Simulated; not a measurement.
# YPb2: which structure is lowest, part 3 of 3

Aim: relax 2 candidate structures of YPb2 by the same steps and rank them by energy.

DFT PBE, scalar-relativistic, plane waves, PAW.

## (7) Full relaxation (candidate B)

Input file input.yaml:

```yaml
crystal:
  lattice:
    - [-1.8857653442, 1.8857653442, 6.1357555891]
    - [1.8857653442, -1.8857653442, 6.1357555891]
    - [1.8857653442, 1.8857653442, -6.1357555891]
  atoms:
    - { symbol: "Y", position: [0.0, 0.0, 0.0] }
    - { symbol: Pb, position: [0.34, 0.34, 0.0] }
    - { symbol: Pb, position: [0.66, 0.66, 0.0] }
basis:
  ecutwfc: 420
kpoints:
  mp_grid: { grid: [18, 18, 18] }
hamiltonian:
  xc: pbe
scf:
  occupations: { method: gaussian, width: 0.1 }
output:
  forces: true
  stress: true
  eigenvalues: true
relax:
  adjacent_minimum: "off"
  f_tol: 0.01
  max_steps: 80
  cell: { stress_tol: 0.05 }
```

Launch:

```bash
dft run input.yaml --threads 1 --pin off --max-ram 2560MiB --backend cpu --events-out ev --progress --plain --runs-dir out
```

Standard output:

```text
Warning: RAYON_NUM_THREADS=1 ignored (pool sized by the plan → 1); use --threads N
basis.fft_grid_basis auto: the FFT boxes are laid along the combinations [[1, 0, 1], [0, 1, 1], [0, 0, 1]] of the cell's own vectors, 3.772, 3.772 and 6.690 Å long. The dense box has 27×27×45 points. Along the cell's own vectors, as sized, it would have 45×45×45, 2.78 times as many. Of the 16 symmetry operations that the crystal satisfies within crystal.symmetry.tolerance (time reversal apart; of a slab, those that keep its plane) the dense box along the cell's own vectors carries 16, and the one as laid loses 12 of those. basis.fft_grid_basis: typed keeps the cell's own vectors: state it where this run's energies or levels are differenced outside the engine with another run's, or held beside a run that keeps those vectors.
Engine: dft, aarch64-unknown-linux-gnu
Pseudopotentials: kind: paw
Pseudopotential: Y, paw, valence charge 11, recommended cutoff 420 eV (normal), Y.paw
Pseudopotential: Pb, paw, valence charge 14, recommended cutoff 420 eV (normal), Pb.paw
Functional definition: PBE
  parameter kappa = 0.804
  parameter beta = 0.06672455060314922
  exchange = pbe_x(kappa = kappa, mu = beta*pi^2/3)
  correlation = pbe_c(beta = beta)
Crystal: 3 atoms, lattice volume = 87.278 Å³
Basis set: ecut = 420 eV, 1689 PW (Γ), FFT grids on a1+a3, a2+a3, a3, exchange–correlation on 54×54×90 points (8 copies of the dense FFT grid, shifted against one another)
Bands: 24, of which v1, the nominal top of the filled ones, is band 20 counted from 1 (19 counted from 0)
Symmetry: 16 space group operations
Space group: I4/mmm (ITA 139), of the structure as read, at distance tolerance 4.4e-5 Å
k-points: 480 of 5832
Non-local potential: Y, projectors of the file, l = 0: 3, l = 1: 2, l = 2: 2, l = 3: 1
Non-local potential: Pb, projectors of the file, l = 0: 2, l = 1: 2, l = 2: 2, l = 3: 2
PAW form: soft (Blöchl's): semilocal exchange-correlation on the pseudo side does not see the compensation charge
PAW one-centre angular grid: Y, 590 points (default); XC on 64 Gauss nodes
PAW one-centre angular grid: Pb, 590 points (default); XC on 64 Gauss nodes
Initial density: superposition of atomic densities (neutral atoms: chi_scale 0, normalization atom), corrected by the library's trained network
Initial wavefunctions: pseudopotential atomic-orbital guess
Functional: x = pbe(κ = 0.804, μ = 0.2195149727645171), c = pbe(β = 0.06672455060314922)
SCF iter   1: F=—  HF=-27662.083747 eV  |F-HF|=—  |Δ(HF+E_count)|=         —  Δρ=2.57e-3  dr2=9.87e-3  ethr=1.77e-3  ⟨swp⟩=6.2  Hψ=50980  notcnv=0
preconditioner: auto → Kerker (q_TF=auto, 2.386 Å⁻¹)  [metal: Δε(μ)=0.001 eV  Ē_g=15.771 eV  σ=0.100 eV  W_gap=0.01  n_scr=24 (ndim 8)  ℏωp=24.2 eV  f_vac=0.000  D(μ)=2.24/eV (n_scr^D=12)]
SCF iter   2: F=—  HF=-27662.083988 eV  |F-HF|=—  |Δ(HF+E_count)|=   2.40e-4  Δρ=1.55e-3  dr2=3.66e-3  ethr=2.53e-5  ⟨swp⟩=1.9  Hψ=17503  notcnv=0  defer=12
SCF iter   3: F=—  HF=-27662.083550 eV  |F-HF|=—  |Δ(HF+E_count)|=   4.38e-4  Δρ=2.79e-4  dr2=9.84e-5  ethr=9.40e-6  ⟨swp⟩=2.1  Hψ=13681  notcnv=0  defer=12
SCF iter   4: F=—  HF=-27662.083548 eV  |F-HF|=—  |Δ(HF+E_count)|=   2.18e-6  Δρ=6.65e-5  dr2=3.25e-6  ethr=2.52e-7  ⟨swp⟩=2.1  Hψ=20376  notcnv=0  defer=12
SCF iter   5: F=—  HF=-27662.083548 eV  |F-HF|=—  |Δ(HF+E_count)|=   5.57e-7  Δρ=2.03e-5  dr2=4.69e-7  ethr=8.33e-9  ⟨swp⟩=3.0  Hψ=21553  notcnv=0  defer=12
SCF iter   6: F=-27662.083548 eV  HF=-27662.083548 eV  |F-HF|=2.82e-9  |Δ(HF+E_count)|=   6.69e-8  Δρ=5.21e-6  dr2=3.77e-8  ethr=2.56e-10  ⟨swp⟩=7.5  Hψ=56527  notcnv=0
SCF 1 converged in 6 iterations: F = -27662.083548 eV  dr2 = 3.77e-8
relax step   1: F+E_penalty+E_count = -27662.08354818 eV  Δ(F+E_penalty+E_count) = +0.000e0 eV  max|allowed force component| = 1.943e-1 eV/Å  Δτ_max = 0.0000 Å  P = +1.434 GPa  Ω = 87.278 Å³  (6 SCF iters, dr2 threshold 1.00e-7 eV, accepted)
Crystal: 3 atoms, lattice volume = 90.177 Å³
Basis set: ecut = 420 eV, 1761 PW (Γ), FFT grids on a1+a3, a2+a3, a3, exchange–correlation on 54×54×90 points (8 copies of the dense FFT grid, shifted against one another)
Initial density: handed on by an earlier stage of this run
Initial wavefunctions: those handed on with the density
iter 1 solved again at ethr=1.97e-4 eV; its pass at ethr=3.10e-3 eV (dr2=7.69e-2 eV) is discarded
SCF iter   1: F=—  HF=-27662.133957 eV  |F-HF|=—  |Δ(HF+E_count)|=         —  Δρ=4.29e-3  dr2=7.71e-2  ethr=1.97e-4  ⟨swp⟩=1.0  Hψ=70462  notcnv=0
preconditioner: auto → Kerker (q_TF=auto, 2.373 Å⁻¹)  [metal: Δε(μ)=0.001 eV  Ē_g=15.812 eV  σ=0.100 eV  W_gap=0.01  n_scr=24 (ndim 8)  ℏωp=23.8 eV  f_vac=0.000  D(μ)=2.70/eV (n_scr^D=24)]
SCF iter   2: F=—  HF=-27662.123928 eV  |F-HF|=—  |Δ(HF+E_count)|=   1.00e-2  Δρ=2.27e-3  dr2=2.28e-2  ethr=1.97e-4  ⟨swp⟩=1.4  Hψ=11763  notcnv=0
SCF iter   3: F=—  HF=-27662.119899 eV  |F-HF|=—  |Δ(HF+E_count)|=   4.03e-3  Δρ=4.27e-4  dr2=3.40e-4  ethr=5.85e-5  ⟨swp⟩=2.0  Hψ=13110  notcnv=0
SCF iter   4: F=—  HF=-27662.119867 eV  |F-HF|=—  |Δ(HF+E_count)|=   3.12e-5  Δρ=1.17e-4  dr2=2.88e-5  ethr=8.73e-7  ⟨swp⟩=2.4  Hψ=19907  notcnv=0
SCF iter   5: F=—  HF=-27662.119879 eV  |F-HF|=—  |Δ(HF+E_count)|=   1.13e-5  Δρ=3.08e-5  dr2=1.16e-6  ethr=7.40e-8  ⟨swp⟩=2.4  Hψ=16458  notcnv=0
SCF iter   6: F=-27662.119879 eV  HF=-27662.119879 eV  |F-HF|=1.78e-8  |Δ(HF+E_count)|=   1.38e-7  Δρ=8.45e-6  dr2=8.02e-8  ethr=7.69e-10  ⟨swp⟩=7.0  Hψ=53745  notcnv=0
the search or the solves at the SCF's close seem to have found levels that the self-consistency loop had missed (the run counts 1). By its estimate they hold under 1e-12 electrons; where the run keeps them, the occupations were computed again with them
SCF 2 converged in 6 iterations: F = -27662.119879 eV  dr2 = 8.02e-8
relax step   2: F+E_penalty+E_count = -27662.11987851 eV  Δ(F+E_penalty+E_count) = -3.633e-2 eV  max|allowed force component| = 1.703e-2 eV/Å  Δτ_max = 0.0436 Å  P = -0.469 GPa  Ω = 90.177 Å³  energy of the carried Pulay correction = -2.869e-4 eV  (6 SCF iters, dr2 threshold 3.00e-7 eV, accepted)
Crystal: 3 atoms, lattice volume = 89.753 Å³
Basis set: ecut = 420 eV, 1767 PW (Γ), FFT grids on a1+a3, a2+a3, a3, exchange–correlation on 54×54×90 points (8 copies of the dense FFT grid, shifted against one another)
iter 1 solved again at ethr=1.18e-5 eV; its pass at ethr=3.10e-3 eV (dr2=4.59e-3 eV) is discarded
SCF iter   1: F=—  HF=-27662.137186 eV  |F-HF|=—  |Δ(HF+E_count)|=         —  Δρ=1.78e-3  dr2=4.54e-3  ethr=1.18e-5  ⟨swp⟩=2.0  Hψ=81611  notcnv=0
preconditioner: auto → Kerker (q_TF=auto, 2.374 Å⁻¹)  [metal: Δε(μ)=0.002 eV  Ē_g=15.758 eV  σ=0.100 eV  W_gap=0.01  n_scr=24 (ndim 8)  ℏωp=23.8 eV  f_vac=0.000  D(μ)=3.03/eV (n_scr^D=24)]
SCF iter   2: F=—  HF=-27662.136520 eV  |F-HF|=—  |Δ(HF+E_count)|=   6.66e-4  Δρ=1.05e-3  dr2=1.74e-3  ethr=1.16e-5  ⟨swp⟩=1.0  Hψ=11529  notcnv=0
SCF iter   3: F=—  HF=-27662.136139 eV  |F-HF|=—  |Δ(HF+E_count)|=   3.80e-4  Δρ=1.71e-4  dr2=4.77e-5  ethr=4.46e-6  ⟨swp⟩=1.9  Hψ=12833  notcnv=0
SCF iter   4: F=—  HF=-27662.136151 eV  |F-HF|=—  |Δ(HF+E_count)|=   1.13e-5  Δρ=4.34e-5  dr2=1.82e-6  ethr=1.22e-7  ⟨swp⟩=2.1  Hψ=20039  notcnv=0
SCF iter   5: F=-27662.136151 eV  HF=-27662.136151 eV  |F-HF|=1.89e-10  |Δ(HF+E_count)|=   1.23e-7  Δρ=8.92e-6  dr2=7.75e-8  ethr=7.69e-10  ⟨swp⟩=7.0  Hψ=55222  notcnv=0
SCF 3 converged in 5 iterations: F = -27662.136151 eV  dr2 = 7.75e-8
relax step   3: F+E_penalty+E_count = -27662.13615081 eV  Δ(F+E_penalty+E_count) = -1.627e-2 eV  max|allowed force component| = 4.205e-2 eV/Å  Δτ_max = 0.0227 Å  P = -0.437 GPa  Ω = 89.753 Å³  energy of the carried Pulay correction = -2.458e-4 eV  (5 SCF iters, dr2 threshold 3.00e-7 eV, accepted)
[... 12 lines left out ...]
relax step   4: F+E_penalty+E_count = -27662.15317830 eV  Δ(F+E_penalty+E_count) = -1.703e-2 eV  max|allowed force component| = 3.804e-2 eV/Å  Δτ_max = 0.0023 Å  P = -0.087 GPa  Ω = 88.884 Å³  energy of the carried Pulay correction = -1.608e-4 eV  (6 SCF iters, dr2 threshold 3.00e-7 eV, accepted)
[... 11 lines left out ...]
relax step   5: F+E_penalty+E_count = -27662.15340000 eV  Δ(F+E_penalty+E_count) = -2.217e-4 eV  max|allowed force component| = 8.289e-3 eV/Å  Δτ_max = 0.0286 Å  P = +0.446 GPa  Ω = 87.811 Å³  energy of the carried Pulay correction = -5.389e-5 eV  (5 SCF iters, dr2 threshold 1.11e-7 eV, accepted)
[... 10 lines left out ...]
relax step   6: F+E_penalty+E_count = -27662.15205059 eV  Δ(F+E_penalty+E_count) = +1.349e-3 eV  max|allowed force component| = 1.196e-2 eV/Å  Δτ_max = 0.0036 Å  P = -0.606 GPa  Ω = 89.777 Å³  energy of the carried Pulay correction = -2.482e-4 eV  (5 SCF iters, dr2 threshold 3.00e-7 eV, rejected (line search))
[... 13 lines left out ...]
relax step   7: F+E_penalty+E_count = -27662.15458744 eV  Δ(F+E_penalty+E_count) = -1.187e-3 eV  max|allowed force component| = 4.695e-3 eV/Å  Δτ_max = 0.0039 Å  P = +0.087 GPa  Ω = 88.460 Å³  energy of the carried Pulay correction = -1.188e-4 eV  (8 SCF iters, accepted)
[... 9 lines left out ...]
relax step   8: F+E_penalty+E_count = -27662.15470933 eV  Δ(F+E_penalty+E_count) = -1.219e-4 eV  max|allowed force component| = 3.374e-4 eV/Å  Δτ_max = 0.0035 Å  P = -0.001 GPa  Ω = 88.629 Å³  energy of the carried Pulay correction = -1.357e-4 eV  (5 SCF iters, dr2 threshold 5.08e-8 eV, accepted)
Initial wavefunctions: pseudopotential atomic-orbital guess (no wavefunctions were taken with the density)
iter 1 solved again at ethr=4.60e-8 eV; its pass at ethr=3.10e-3 eV (dr2=1.79e-5 eV) is discarded
SCF iter   1: F=—  HF=-27662.154931 eV  |F-HF|=—  |Δ(HF+E_count)|=         —  Δρ=8.73e-5  dr2=9.12e-7  ethr=4.60e-8  ⟨swp⟩=3.6  Hψ=86765  notcnv=0
SCF iter   2: F=—  HF=-27662.154941 eV  |F-HF|=—  |Δ(HF+E_count)|=   1.00e-5  Δρ=4.61e-5  dr2=2.53e-7  ethr=2.34e-9  ⟨swp⟩=2.5  Hψ=18632  notcnv=0
SCF iter   3: F=—  HF=-27662.154942 eV  |F-HF|=—  |Δ(HF+E_count)|=   1.62e-6  Δρ=3.03e-6  dr2=2.27e-9  ethr=6.49e-10  ⟨swp⟩=2.0  Hψ=17675  notcnv=0
SCF iter   4: F=—  HF=-27662.154942 eV  |F-HF|=—  |Δ(HF+E_count)|=   3.46e-9  Δρ=3.30e-7  dr2=1.09e-10  ethr=5.81e-12  ⟨swp⟩=2.0  Hψ=19025  notcnv=0
SCF iter   5: F=-27662.154942 eV  HF=-27662.154942 eV  |F-HF|=3.64e-12  |Δ(HF+E_count)|=  1.82e-11  Δρ=8.79e-8  dr2=1.20e-11  ethr=1.00e-12  ⟨swp⟩=6.9  Hψ=60532  notcnv=0
SCF 9 converged in 5 iterations: F = -27662.154942 eV  dr2 = 1.20e-11
relax step   9: F+E_penalty+E_count = -27662.15494234 eV  Δ(F+E_penalty+E_count) = -2.330e-4 eV  max|allowed force component| = 3.246e-4 eV/Å  Δτ_max = 0.0000 Å  P = -0.006 GPa  Ω = 88.629 Å³  stress off target by 8.66e-3 GPa  SCF on the basis re-selected at this cell (its energy is not comparable with the rows above)  (5 SCF iters)
basis re-selected at this cell: Δ(F+E_penalty+E_count) = -2.330e-4 eV, ΔP = -0.005 GPa vs the last step (what re-selecting the basis moved, of the pressure what is left beyond the Pulay correction that the steps carried, after the strain that the cell walked since its last selection, with what the two solves' SCF thresholds leave and, on support functions, any second-order correction that the steps lacked; it is no measure of the basis error at this ecutwfc). This SCF's stress stands 8.66e-3 GPa from its target on what of the cell is left free (relax.cell.stress_tol is 5.00e-2 GPa) and its largest allowed force component is 3.25e-4 eV/Å (relax.f_tol is 1.00e-2 eV/Å): within both
SCF converged after 5 iterations
Free energy (F): -27662.154942 eV
Harris-Foulkes:  -27662.154942 eV  (|F-HF|=3.64e-12)
Internal energy: -27662.136303 eV  (E = F + TS)
E sigma→0 (E₀):  -27662.145623 eV
Entropy (-TS):   -0.018640 eV (-6.213 meV/atom)
Fermi energy:    10.977612 eV
--- Per-component energies (eV) ---
  E_band       = -172.846862
  E_kinetic    = 884.792156
  E_local      = -2610.237786  (includes V_loc(G=0)·N_el)
  E_nonlocal   = 749.067662
  E_hartree    = 998.232882
  E_xc         = -613.896108
  E_vxc        = -463.186640  (∫ρ·V_xc dr)
  E_paw        = -23640.661815  (= ΣΔE_a)
  E_vpaw       = -729.748107  (= ΣTr[D̂ρ^β])
  E_aug_tail   = 0.000102  (compensation charges beyond the density's cutoff)
  E_ewald      = -3429.433396
  E_smearing   = -0.018640  (= −TS)
  E_closure    = 0.000000  (closes the sum)
  Σ components = -27662.154942   (vs F -27662.154942, Δ=0.00e0)
--- Forces (eV/Å), atoms counted from 1 ---
  atom   1  Y      0.00000000     0.00000000     0.00000000
  atom   2  Pb     0.00000000     0.00000000    -0.00032456
  atom   3  Pb    -0.00000000     0.00000000     0.00032456
  max |Σ_I F_I| component: 1.11e-16 eV/Å
--- Stress (GPa, compression-positive) ---
       -0.008659       0.000000       0.000000
        0.000000      -0.008659       0.000000
        0.000000       0.000000      -0.001889
  P = ⅓ Tr σ = -0.0064 GPa (-0.064 kbar)
--- Band table (eV; the first three rows and the last of 480) ---
  k-point 0: bands = ["-32.1539", "-12.1636", "-12.0859", "-12.0859", "-5.7338", "-5.7106", "-5.6767", "-5.6767", "-5.6499", "-5.5813", "-5.5702", "-5.5246", "-5.5246", "-5.4907", "0.2948", "4.4144", "7.7067", "10.8336", "10.8336", "11.0330", "12.7724", "13.9307", "14.0372", "14.4399"]
  k-point 1: bands = ["-32.1536", "-12.1628", "-12.0892", "-12.0889", "-5.7303", "-5.7133", "-5.6794", "-5.6759", "-5.6440", "-5.5841", "-5.5717", "-5.5261", "-5.5216", "-5.4899", "0.3549", "4.3933", "7.7744", "10.6778", "10.7794", "11.0189", "12.7947", "13.2391", "13.9760", "14.4740"]
  k-point 2: bands = ["-32.1527", "-12.1605", "-12.0985", "-12.0974", "-5.7222", "-5.7221", "-5.6829", "-5.6713", "-5.6318", "-5.5897", "-5.5743", "-5.5318", "-5.5147", "-5.4870", "0.5331", "4.3359", "7.9646", "10.2774", "10.6143", "10.9827", "12.1933", "12.9245", "13.9000", "14.5610"]
  k-point 479: bands = ["-32.1539", "-12.1669", "-12.0855", "-12.0855", "-5.7397", "-5.7355", "-5.7066", "-5.6969", "-5.6969", "-5.5644", "-5.5058", "-5.5058", "-5.4999", "-5.4949", "0.9102", "2.7584", "10.6643", "10.9927", "11.4663", "11.4663", "11.9695", "12.4346", "12.5597", "12.5597"]
--- Relaxed structure (8 steps of the walk, 7 accepted, 1 SCFs on fresh bases) ---
  F+E_penalty+E_count = -27662.15494234 eV   max|allowed force component| = 3.246e-4 eV/Å   (the final SCF, on the basis selected at the relaxed cell)
  cell:  # Å, volume = 88.6294 Å³
    - [-1.9968786785352255, 1.9968786785352255, 5.556669470048427]
    - [1.9968786785352255, -1.9968786785352255, 5.556669470048427]
    - [1.9968786785352255, 1.9968786785352255, -5.556669470048427]
  atoms:
    - { symbol: Y, position: [-1.1780153851103749e-20, -1.1780153851102042e-20, 1.5284907266503431e-33] }
    - { symbol: Pb, position: [0.3330588221592485, 0.3330588221592485, -1.8579435043623434e-33] }
    - { symbol: Pb, position: [0.6669411778407514, 0.6669411778407514, -1.2558357643496083e-33] }
```

It took 10 min on 1 thread of Arm Neoverse V1, shared host; peak memory 0.97 GiB.

Step by step:

```csv
step,E - E(step 1) (eV/cell),largest force component (eV/Å),pressure (GPa),volume (Å³)
1,0.0000,0.1943,1.43,87.28
2,-0.0363,0.0170,-0.47,90.18
3,-0.0526,0.0420,-0.44,89.75
4,-0.0696,0.0380,-0.09,88.88
5,-0.0699,0.0083,0.45,87.81
6,-0.0685,0.0120,-0.61,89.78
7,-0.0710,0.0047,0.09,88.46
8,-0.0712,0.0003,0.00,88.63
9,-0.0714,0.0003,-0.01,88.63
```

Step 1 is the start. Step 9 repeats the geometry before it on a plane-wave basis chosen anew for that cell, so its energy need not be comparable with the rows above. Step 6 was tried and not accepted.

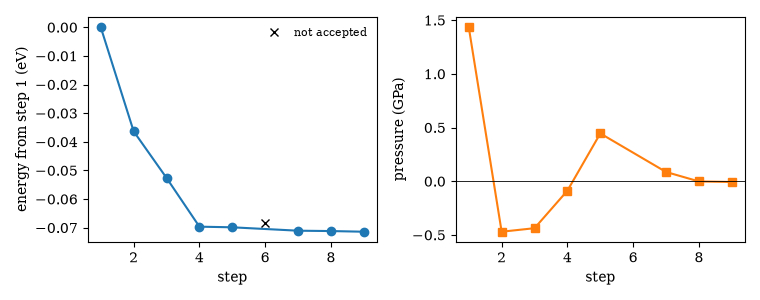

Energy and pressure along the relaxation.

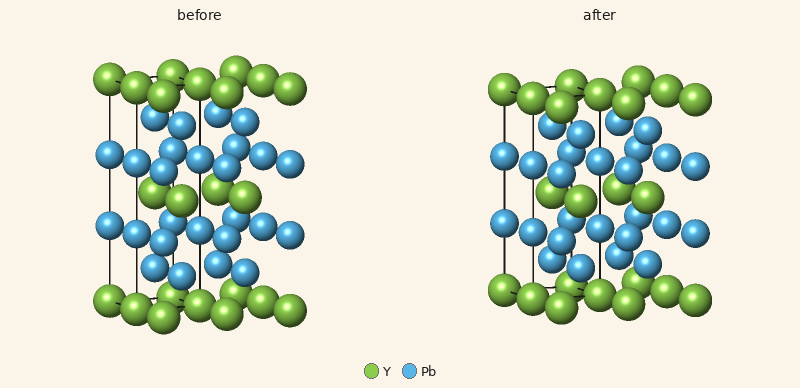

The structure before (left) and after (right) the relaxation, drawn at the same scale.

Lengths and angles in the start's conventional setting:

|  | before | after | change |
| --- | --- | --- | --- |
| a (Å) | 3.772 | 3.994 | +5.9 % |
| b (Å) | 3.772 | 3.994 | +5.9 % |
| c (Å) | 12.272 | 11.113 | -9.4 % |
| volume (Å³/atom) | 29.09 | 29.54 | +1.5 % |
| shortest distance (Å) | 3.312 | 3.374 | +1.9 % |
| space group (0.01 Å) | I4/mmm | I4/mmm | same |

Forces and stress were held to the start's 16 operations: a distortion of lower symmetry was not tested.

## (8) Results

This closing draws on all 3 parts.

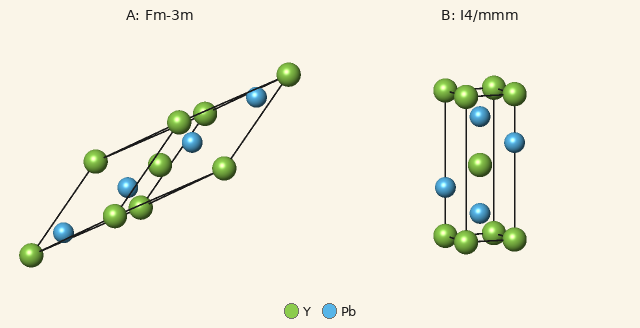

The relaxed structures, one cell each, at one scale.

Formation energies count from the elements, computed with the same settings in runs not shown here.

| candidate | start | space group at the end | atoms | volume (Å³/atom) | energy above the lowest (meV/atom) | gap on the mesh (eV) | formation energy (eV/atom) |
| --- | --- | --- | --- | --- | --- | --- | --- |
| B | Ti2Pd type (I4/mmm, No. 139) | I4/mmm | 3 | 29.54 | 0.0 | 0.00 | -0.217 |
| A | fluorite type (Fm-3m, No. 225) | Fm-3m | 3 | 34.19 | 122.5 | 0.00 | -0.095 |

What this shows: The lowest is B, in I4/mmm; A follows 122 meV/atom higher. Other structures, not tried here, may lie lower. With -0.22 eV/atom the lowest lies under the elements, which doesn't yet make it stable against other compounds of them. Spin-orbit coupling is left out for Pb.
